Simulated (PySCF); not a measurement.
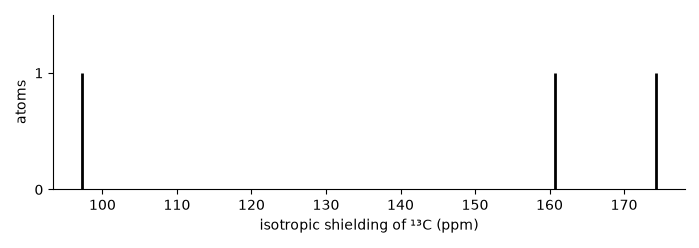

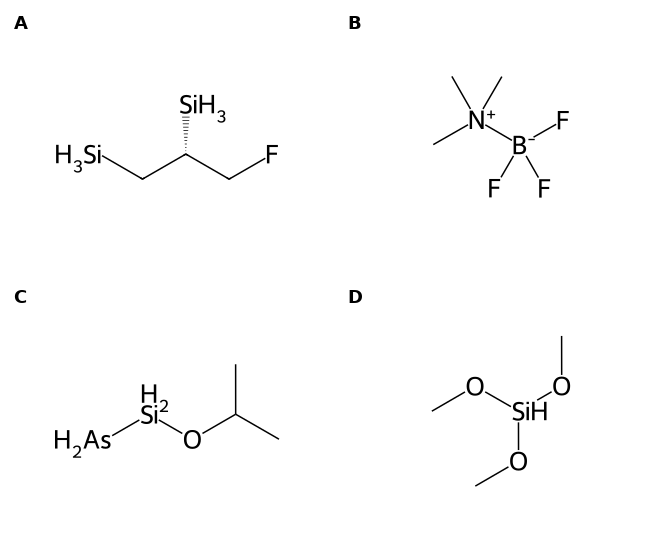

The sticks are computed shieldings of one of the molecules, for one fixed geometry (PBE0-D3(BJ)/def2-SVP) with near-equal lines merged to their mean. Low shielding means a high chemical shift. Method: GIAO PBE0/pcSseg-1 NMR shielding, non-relativistic, gas phase (PySCF 2.14.0).

Question: Which molecule gives this pattern?

Answer: A, `FC[C@@H]([SiH3])C[SiH3]`. Its 3 C atoms give lines at 97.2, 160.7, 174.3 ppm.

Timing: 4 timed runs behind this (PBE0/pcSseg-1 NMR shielding; inputs of 17 atoms) took 20 to 26 s of wall time each, on one thread (processor not recorded).
